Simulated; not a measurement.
# States layer by layer in CO/Ag(111)

The density of states of CO/Ag(111), projected onto the atoms of each layer (PBEsol, 6 × 6 k-points in the plane). Symbols along the top name the layers, the dashed line is the Fermi level. The brightest or darkest 1 % of values share one colour.

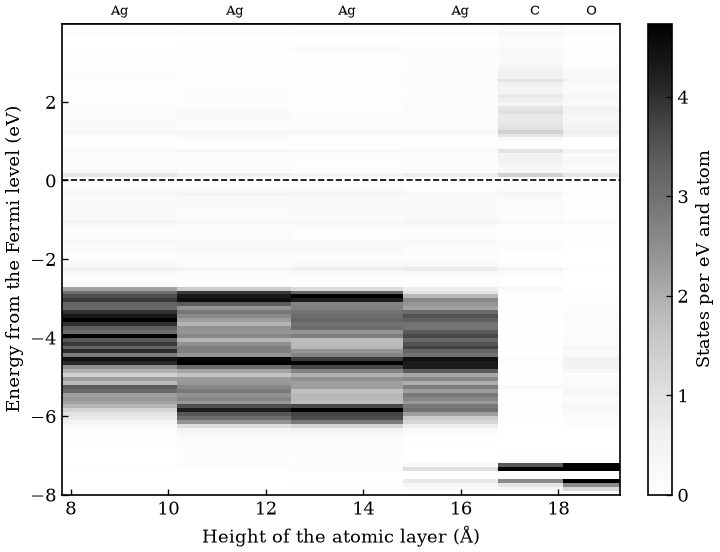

Within 1 eV of the Fermi level the C layer at 17.5 Å (one atom a cell, where full layers have four) has the most states, 0.33 per eV and atom, and the O layer at 18.7 Å (one atom a cell, where full layers have four) the fewest, 0.18. There is one CO to 29.0 Å² of surface. CO sits on the upper face alone, in fcc hollows; whether it would rather sit elsewhere isn't told here. The lower face is bare.

Values given without a source come from calculations.

Cost of the run (relaxation of atoms and DOS, PBEsol, Ag16CO, 18 atoms, k-mesh 6×6×1, cutoff 420 eV): 3.5 min of wall time on 4 threads of Arm Neoverse V1, shared host.
